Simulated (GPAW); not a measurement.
**Screening of a field by 1T-TaSe2 monolayer**

Aim: the dipole that a field along the normal induces in 1T-TaSe2 monolayer.

Method: GPAW, PAW setups; layer in a repeated cell with vacuum, relaxation of atoms and in-plane cell, in the first sound run; inputs show where later runs differ, in GPAW 26.7.0.

## 1. Set-up

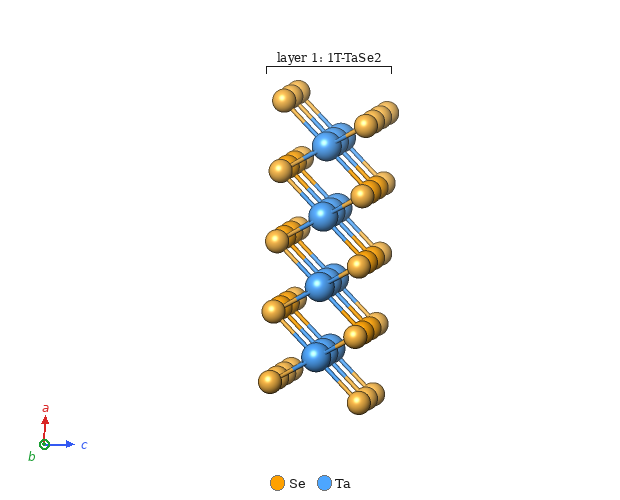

The cell as given, from the side, with the c axis across the page (selenium orange, tantalum blue). 3×2×1 cells are drawn. Some periodic images of atoms are drawn too.

The cell holds 3 atoms: 2 Se and 1 Ta. Its edges and angles: a = 3.470 Å, b = 3.470 Å, c = 19.768 Å, α = 90.0°, β = 90.0°, γ = 120.0°. Vacuum lies along c.

## 2. Relaxation

The atoms are relaxed first, since the surface dipole, and with it the work function, follows the positions of the outer layers.

The input, run.py:

```python
import json
import numpy as np
from ase import Atoms
from ase.filters import FrechetCellFilter
from ase.optimize import BFGS
from gpaw import GPAW, PW

slab = Atoms(
    ['Se', 'Ta', 'Se'],
    positions=[
        [1.73500, 1.00170, 8.00000],
        [0.00000, 0.00000, 9.88384],
        [-0.00000, 2.00341, 11.76769]],
    cell=[[3.47, 0.0, 0.0], [-1.735, 3.00511, 0.0], [0.0, 0.0, 19.7677]],
    pbc=[True, True, True])

slab.calc = GPAW(mode=PW(600), xc='PBE', kpts={'size': (9, 9, 1), 'gamma': True},
                 occupations={'name': 'fermi-dirac', 'width': 0.05}, nbands='160%',
                 convergence={'density': 1e-05}, maxiter=200,
                 symmetry={'tolerance': 1e-3}, txt='slab.txt')
result = {}
# The in-plane cell is free; stress needs a cell that repeats along all three vectors
path = []
opt = BFGS(FrechetCellFilter(slab, mask=[1, 1, 0, 0, 0, 1]), maxstep=0.2)
opt.attach(lambda: path.append((slab.get_potential_energy(), slab.positions.tolist(), slab.get_forces().tolist())))
result['relaxed'] = bool(opt.run(fmax=0.02, steps=45))
result['path'] = path
result['cell'] = slab.cell.tolist()
print('in-plane lattice', slab.cell.cellpar().round(4)[[0, 1, 5]])
energy = slab.get_potential_energy()
fermi = slab.calc.get_fermi_level()
v = slab.calc.get_electrostatic_potential().mean((0, 1)) - fermi
n = slab.calc.get_pseudo_density().mean((0, 1))
L = slab.cell[2, 2]
z = np.arange(len(v)) * L / len(v)
low, high = slab.positions[:, 2].min(), slab.positions[:, 2].max()
below, above = np.interp([low - 5.8, high + 5.8], z, v)
slopes = [np.interp(x, z, np.gradient(v, z)) for x in (low - 5.8, high + 5.8)]
eps = np.array([[slab.calc.get_eigenvalues(k, s) for k in range(len(slab.calc.get_ibz_k_points()))]
                for s in range(slab.calc.get_number_of_spins())]) - fermi
top, bottom = eps[eps < 0].max(), eps[eps > 0].min()
dipole = slab.get_dipole_moment()[2]
print(f'energy {energy:.4f} eV, Fermi level {fermi:.4f} eV, dipole {dipole:.5f} e A')
print(f'potential 5.8 A off the faces, from the Fermi level: lower {below:.4f} eV, upper {above:.4f} eV')
print(f'slope of the potential there: lower {slopes[0]:.5f}, upper {slopes[1]:.5f} eV/A')
print(f'nearest levels on the mesh: {top:.4f} and {bottom:.4f} eV')
print('magnetic moment', round(slab.get_magnetic_moment(), 3))
result.update(energy=energy, fermi=fermi, dipole=dipole, below=below, above=above, slopes=slopes, edges=[top, bottom],
              z=z.tolist(), v=v.tolist(), n=n.tolist(), positions=slab.positions.tolist(),
              forces=slab.get_forces(apply_constraint=False).tolist(), moments=slab.get_magnetic_moments().tolist())
json.dump(result, open('result.json', 'w'))
```

Started as:

```
OMP_NUM_THREADS=1 OPENBLAS_NUM_THREADS=1 python run.py
```

The program printed:

```text
Step          Energy          fmax
BFGS:    0      -18.699870        2.269803
BFGS:    1      -18.860457        1.943450
BFGS:    2      -19.140507        0.972672
BFGS:    3      -19.181505        0.367852
BFGS:    4      -19.189037        0.380961
BFGS:    5      -19.222974        0.261053
BFGS:    6      -19.229809        0.099740
BFGS:    7      -19.230793        0.017376
in-plane lattice [  3.504   3.504 120.   ]
energy -19.2212 eV, Fermi level -0.7719 eV, dipole -0.00001 e A
potential 5.8 A off the faces, from the Fermi level: lower 4.7311 eV, upper 4.7317 eV
slope of the potential there: lower -0.00014, upper -0.00011 eV/A
nearest levels on the mesh: -0.0913 and 0.0260 eV
magnetic moment 0.0
```

Wall time 2.9 min (1 thread of Arm Neoverse V2, shared host); peak memory 0.32 GiB.

This step gave:

```
dipole along the normal                    : -1.43e-5 e·Å
levels nearest the Fermi level on the mesh : -0.09129, 0.02603 eV from the Fermi level
```

Table of electrostatic potential energy of an electron (without an applied field's), less the Fermi level, planar mean by z:

| z (Å) | electrostatic potential energy of an electron (without an applied field's), less the Fermi level, planar mean (eV) |
| --- | --- |
| 0 | 4.73 |
| 1 | 4.73 |
| 2 | 4.73 |
| 3 | 4.73 |
| 4 | 4.73 |
| 5 | 4.73 |
| 6 | 4.67 |
| 7 | 3.56 |
| 8 | -13.5 |
| 9 | -5.56 |
| 10 | -18.5 |
| 11 | -7.23 |
| 12 | -6.16 |
| 13 | 4.16 |
| 14 | 4.70 |
| 15 | 4.73 |
| 16 | 4.73 |
| 17 | 4.73 |
| 18 | 4.73 |
| 19 | 4.73 |

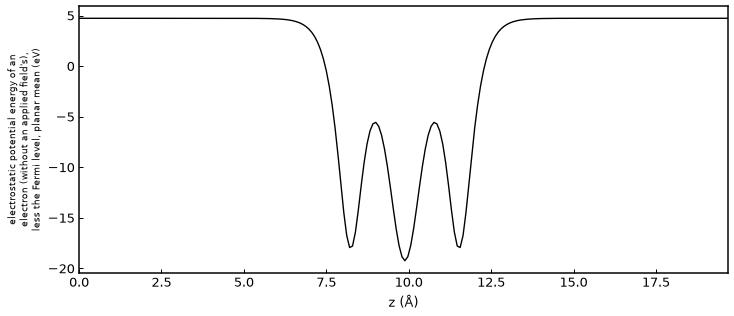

Electrostatic potential energy of an electron (without an applied field's), less the Fermi level, planar mean against z.

The pseudo valence density, planar mean oscillates, so the rows of the table below give means over windows of 1 Å about each position, cut where the curve ends. Its maxima inside the range that stand out by 2 % of the span (Å: e/Å³): 7.8: 0.337, 8.6: 0.428, 9.9: 1.10, 11.1: 0.428, 12.0: 0.337. Its minima: 8.3: 0.223, 9.0: 0.399, 10.8: 0.399, 11.5: 0.223.

The pseudo valence density, planar mean by z; means over each step:

| z (Å) | pseudo valence density, planar mean (e/Å³) |
| --- | --- |
| 4 | 1.1e-5 |
| 5 | 2.1e-4 |
| 6 | 0.00420 |
| 7 | 0.0817 |
| 8 | 0.283 |
| 9 | 0.452 |
| 10 | 0.841 |
| 11 | 0.388 |
| 12 | 0.256 |
| 13 | 0.0428 |
| 14 | 0.00210 |
| 15 | 1.0e-4 |

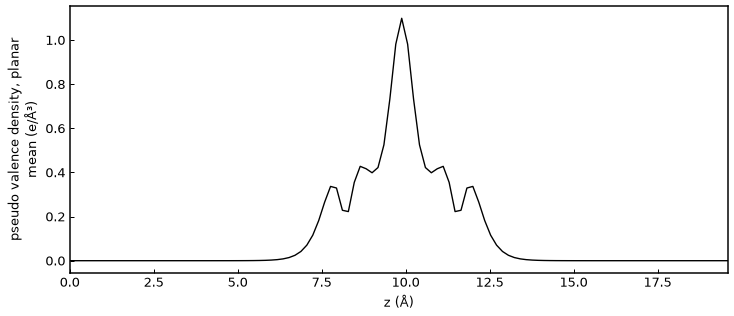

Pseudo valence density, planar mean against z.

The relaxation lowered the energy of the cell by 0.532 eV (energies extrapolated to zero smearing; the optimiser's log prints free energies). The largest force left on a free atom is 0.017 eV/Å.

## 3. The slab's potential

With the geometry fixed, the planar mean of the potential gives the vacuum level on each side.

This step: GPAW, PAW setups; slab in vacuum (GPAW 26.7.0).

The cell differs from the one that the last finished run ended in (c 19.768 → 19.305 Å).

Changes to run.py since step 2:

```diff
@@ -3,4 +3,2 @@
 from ase import Atoms
-from ase.filters import FrechetCellFilter
-from ase.optimize import BFGS
 from gpaw import GPAW, PW
@@ -10,21 +8,14 @@
     positions=[
-        [1.73500, 1.00170, 8.00000],
-        [0.00000, 0.00000, 9.88384],
-        [-0.00000, 2.00341, 11.76769]],
-    cell=[[3.47, 0.0, 0.0], [-1.735, 3.00511, 0.0], [0.0, 0.0, 19.7677]],
-    pbc=[True, True, True])
+        [1.75202, 1.01153, 8.00000],
+        [0.00000, -0.00000, 9.65242],
+        [-0.00000, 2.02306, 11.30485]],
+    cell=[[3.50404, -0.0, 0.0], [-1.75202, 3.03459, 0.0], [0.0, 0.0, 19.3049]],
+    pbc=[True, True, False])
 
-slab.calc = GPAW(mode=PW(600), xc='PBE', kpts={'size': (9, 9, 1), 'gamma': True},
+slab.calc = GPAW(mode=PW(400), xc='PBE', kpts={'size': (9, 9, 1), 'gamma': True},
                  occupations={'name': 'fermi-dirac', 'width': 0.05}, nbands='160%',
                  convergence={'density': 1e-05}, maxiter=200,
+                 poissonsolver={'dipolelayer': 'xy'},
                  symmetry={'tolerance': 1e-3}, txt='slab.txt')
 result = {}
-# The in-plane cell is free; stress needs a cell that repeats along all three vectors
-path = []
-opt = BFGS(FrechetCellFilter(slab, mask=[1, 1, 0, 0, 0, 1]), maxstep=0.2)
-opt.attach(lambda: path.append((slab.get_potential_energy(), slab.positions.tolist(), slab.get_forces().tolist())))
-result['relaxed'] = bool(opt.run(fmax=0.02, steps=45))
-result['path'] = path
-result['cell'] = slab.cell.tolist()
-print('in-plane lattice', slab.cell.cellpar().round(4)[[0, 1, 5]])
 energy = slab.get_potential_energy()
```

The program printed:

```text
energy -19.1936 eV, Fermi level -0.6779 eV, dipole -0.00046 e A
potential 5.8 A off the faces, from the Fermi level: lower 4.7276 eV, upper 4.7376 eV
slope of the potential there: lower -0.00001, upper 0.00001 eV/A
nearest levels on the mesh: -0.0916 and 0.0261 eV
magnetic moment 0.0
```

Wall time 19 s (1 thread); peak memory 0.19 GiB.

Numbers from this step:

```yaml
dipole_along_the_normal: -4.56e-4 e·Å
levels_nearest_the_fermi_level_on_the_mesh: -0.09163, 0.02605 eV from the Fermi level
upper_work_function: 4.738 eV
lower_work_function: 4.728 eV
```

The electrostatic potential energy of an electron (without an applied field's), less the Fermi level, planar mean by z:

| z (Å) | electrostatic potential energy of an electron (without an applied field's), less the Fermi level, planar mean (eV) |
| --- | --- |
| 0 | 4.73 |
| 1 | 4.73 |
| 2 | 4.73 |
| 3 | 4.73 |
| 4 | 4.73 |
| 5 | 4.72 |
| 6 | 4.61 |
| 7 | 2.36 |
| 8 | -17.8 |
| 9 | -7.64 |
| 10 | -14.2 |
| 11 | -12.4 |
| 12 | -1.05 |
| 13 | 4.45 |
| 14 | 4.72 |
| 15 | 4.74 |
| 16 | 4.74 |
| 17 | 4.74 |
| 18 | 4.74 |
| 19 | 4.74 |

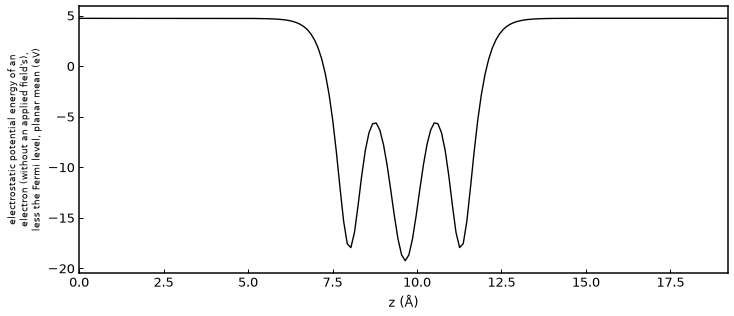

Electrostatic potential energy of an electron (without an applied field's), less the Fermi level, planar mean, plotted against z.

The pseudo valence density, planar mean oscillates, so the rows of the table below give means over windows of 2 Å about each position, cut where the curve ends. Its maxima inside the range that stand out by 2 % of the span (Å: e/Å³): 7.5: 0.329, 9.7: 1.10, 11.8: 0.329. Its minima: 7.9: 0.208, 11.4: 0.208.

Table of pseudo valence density, planar mean by z; means over each step:

| z (Å) | pseudo valence density, planar mean (e/Å³) |
| --- | --- |
| 4 | 5.1e-5 |
| 6 | 0.0208 |
| 8 | 0.314 |
| 10 | 0.648 |
| 12 | 0.190 |
| 14 | 0.00258 |
| 16 | 6.5e-6 |

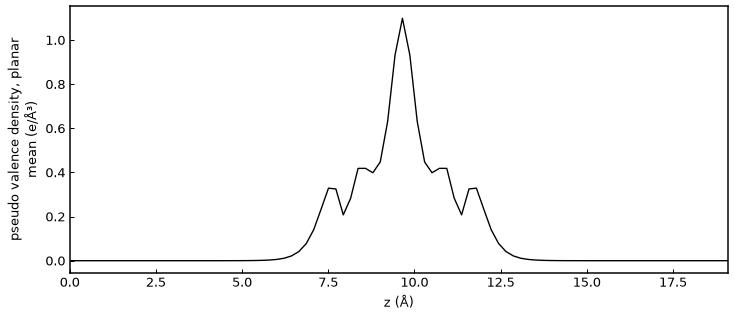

Pseudo valence density, planar mean against z.

The potential is flat to 1.4e-5 eV/Å where it is read, so the vacuum is wide enough.

## 4. In a field

A uniform field along the normal polarises the slab; the atoms stay fixed, so this is the electronic response alone.

Changes to run.py since step 3:

```diff
@@ -4,2 +4,3 @@
 from gpaw import GPAW, PW
+from gpaw.external import ConstantElectricField
 
@@ -18,2 +19,3 @@
                  poissonsolver={'dipolelayer': 'xy'},
+                 external=ConstantElectricField(-0.2, [0, 0, 1]),
                  symmetry={'tolerance': 1e-3}, txt='slab.txt')
```

The program printed:

```text
energy -19.2001 eV, Fermi level -0.6797 eV, dipole -0.06431 e A
potential 5.8 A off the faces, from the Fermi level: lower 4.1881 eV, upper 5.2825 eV
slope of the potential there: lower -0.00001, upper 0.00002 eV/A
nearest levels on the mesh: -0.0917 and 0.0260 eV
magnetic moment 0.0
```

Wall time 78 s (1 thread); peak memory 0.25 GiB.

This step gave:

```
dipole along the normal                                         : -0.06431 e·Å
levels nearest the Fermi level on the mesh                      : -0.09166, 0.02603 eV from the Fermi level
potential below the slab, the applied field's own ramp left out : 4.188 eV from the Fermi level
potential above the slab, the applied field's own ramp left out : 5.283 eV from the Fermi level
```

Electrostatic potential energy of an electron (without an applied field's), less the Fermi level, planar mean against z:

| z (Å) | electrostatic potential energy of an electron (without an applied field's), less the Fermi level, planar mean (eV) |
| --- | --- |
| 0 | 4.74 |
| 1 | 4.19 |
| 2 | 4.19 |
| 3 | 4.19 |
| 4 | 4.19 |
| 5 | 4.18 |
| 6 | 4.08 |
| 7 | 1.89 |
| 8 | -18.1 |
| 9 | -7.76 |
| 10 | -14.1 |
| 11 | -12.2 |
| 12 | -0.618 |
| 13 | 4.98 |
| 14 | 5.27 |
| 15 | 5.28 |
| 16 | 5.28 |
| 17 | 5.28 |
| 18 | 5.28 |
| 19 | 5.17 |

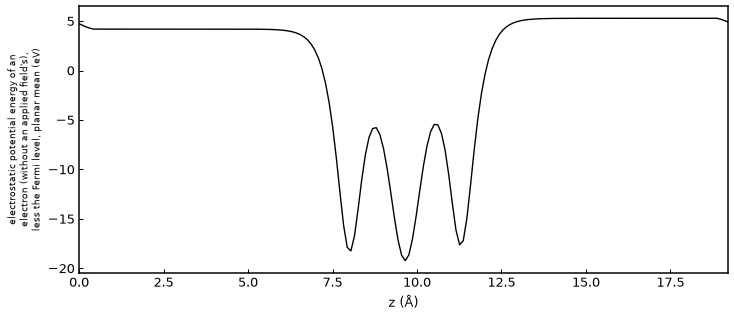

Electrostatic potential energy of an electron (without an applied field's), less the Fermi level, planar mean, plotted against z.

The dipole is now -0.0643 e Å, against -4.6e-4 in the run without a field.

## 5. Field on

Changes to run.py since step 4:

```diff
@@ -19,3 +19,3 @@
                  poissonsolver={'dipolelayer': 'xy'},
-                 external=ConstantElectricField(-0.2, [0, 0, 1]),
+                 external=ConstantElectricField(-0.1, [0, 0, 1]),
                  symmetry={'tolerance': 1e-3}, txt='slab.txt')
```

The program printed:

```text
energy -19.1952 eV, Fermi level -0.6783 eV, dipole -0.03215 e A
potential 5.8 A off the faces, from the Fermi level: lower 4.4597 eV, upper 5.0068 eV
slope of the potential there: lower -0.00001, upper 0.00002 eV/A
nearest levels on the mesh: -0.0916 and 0.0260 eV
magnetic moment 0.0
```

Run time: 76 s. Hardware: 1 thread; peak memory 0.25 GiB.

This step gave:

```
dipole along the normal                                         : -0.03215 e·Å
levels nearest the Fermi level on the mesh                      : -0.09164, 0.02605 eV from the Fermi level
potential below the slab, the applied field's own ramp left out : 4.460 eV from the Fermi level
potential above the slab, the applied field's own ramp left out : 5.007 eV from the Fermi level
```

Electrostatic potential energy of an electron (without an applied field's), less the Fermi level, planar mean against z:

| z (Å) | electrostatic potential energy of an electron (without an applied field's), less the Fermi level, planar mean (eV) |
| --- | --- |
| 0 | 4.73 |
| 1 | 4.46 |
| 2 | 4.46 |
| 3 | 4.46 |
| 4 | 4.46 |
| 5 | 4.45 |
| 6 | 4.35 |
| 7 | 2.13 |
| 8 | -17.9 |
| 9 | -7.70 |
| 10 | -14.1 |
| 11 | -12.3 |
| 12 | -0.838 |
| 13 | 4.71 |
| 14 | 4.99 |
| 15 | 5.01 |
| 16 | 5.01 |
| 17 | 5.01 |
| 18 | 5.01 |
| 19 | 4.95 |

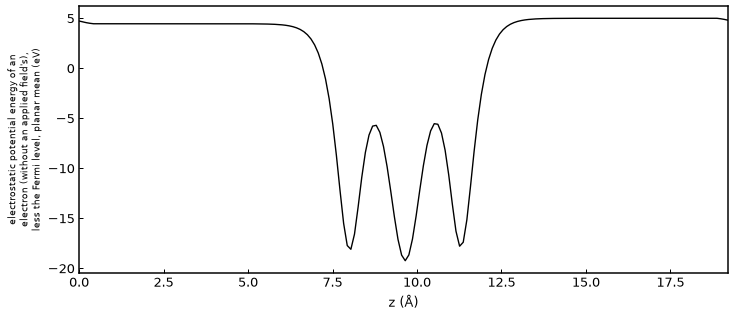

Electrostatic potential energy of an electron (without an applied field's), less the Fermi level, planar mean, plotted against z.

The dipole is now -0.0322 e Å, against -4.6e-4 in the run without a field.

## 6. In a field

Changes to run.py since step 5:

```diff
@@ -19,3 +19,3 @@
                  poissonsolver={'dipolelayer': 'xy'},
-                 external=ConstantElectricField(-0.1, [0, 0, 1]),
+                 external=ConstantElectricField(-0.05, [0, 0, 1]),
                  symmetry={'tolerance': 1e-3}, txt='slab.txt')
```

The program printed:

```text
energy -19.1940 eV, Fermi level -0.6780 eV, dipole -0.01608 e A
potential 5.8 A off the faces, from the Fermi level: lower 4.5960 eV, upper 4.8695 eV
slope of the potential there: lower -0.00001, upper 0.00002 eV/A
nearest levels on the mesh: -0.0916 and 0.0261 eV
magnetic moment 0.0
```

Wall time 76 s (1 thread); peak memory 0.25 GiB.

## 7. Field on

Changes to run.py since step 6:

```diff
@@ -19,3 +19,3 @@
                  poissonsolver={'dipolelayer': 'xy'},
-                 external=ConstantElectricField(-0.05, [0, 0, 1]),
+                 external=ConstantElectricField(0.05, [0, 0, 1]),
                  symmetry={'tolerance': 1e-3}, txt='slab.txt')
```

The program printed:

```text
energy -19.1940 eV, Fermi level -0.6780 eV, dipole 0.01607 e A
potential 5.8 A off the faces, from the Fermi level: lower 4.8695 eV, upper 4.5960 eV
slope of the potential there: lower -0.00002, upper 0.00001 eV/A
nearest levels on the mesh: -0.0916 and 0.0261 eV
magnetic moment 0.0
```

Elapsed: 75 s, on 1 thread; peak memory 0.25 GiB.

## 8. Field on

Changes to run.py since step 7:

```diff
@@ -19,3 +19,3 @@
                  poissonsolver={'dipolelayer': 'xy'},
-                 external=ConstantElectricField(0.05, [0, 0, 1]),
+                 external=ConstantElectricField(0.1, [0, 0, 1]),
                  symmetry={'tolerance': 1e-3}, txt='slab.txt')
```

The program printed:

```text
energy -19.1952 eV, Fermi level -0.6783 eV, dipole 0.03215 e A
potential 5.8 A off the faces, from the Fermi level: lower 5.0068 eV, upper 4.4597 eV
slope of the potential there: lower -0.00002, upper 0.00001 eV/A
nearest levels on the mesh: -0.0916 and 0.0260 eV
magnetic moment 0.0
```

Elapsed: 75 s, on 1 thread; peak memory 0.25 GiB.

Table of electrostatic potential energy of an electron (without an applied field's), less the Fermi level, planar mean by z:

| z (Å) | electrostatic potential energy of an electron (without an applied field's), less the Fermi level, planar mean (eV) |
| --- | --- |
| 0 | 4.73 |
| 1 | 5.01 |
| 2 | 5.01 |
| 3 | 5.01 |
| 4 | 5.01 |
| 5 | 5.00 |
| 6 | 4.89 |
| 7 | 2.60 |
| 8 | -17.6 |
| 9 | -7.57 |
| 10 | -14.2 |
| 11 | -12.6 |
| 12 | -1.28 |
| 13 | 4.18 |
| 14 | 4.45 |
| 15 | 4.46 |
| 16 | 4.46 |
| 17 | 4.46 |
| 18 | 4.46 |
| 19 | 4.52 |

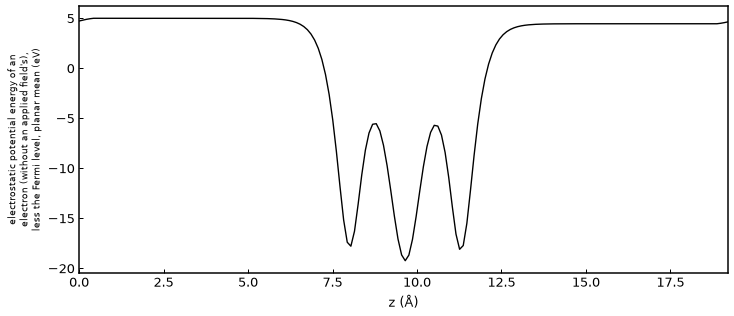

Electrostatic potential energy of an electron (without an applied field's), less the Fermi level, planar mean against z.

The dipole is now 0.0322 e Å, against -4.6e-4 in the run without a field.

(Continued in part 2 of 2.)

[Logs are printed without paths, hosts, clocks, repeated set-up lines and the standing remarks that a program may print on its own settings, such as how far it seeks lower states.]

[Hosts, paths, dates, database ids (printed as entryN), source tags and the programs' standing remarks are cut or masked in the printed files.]
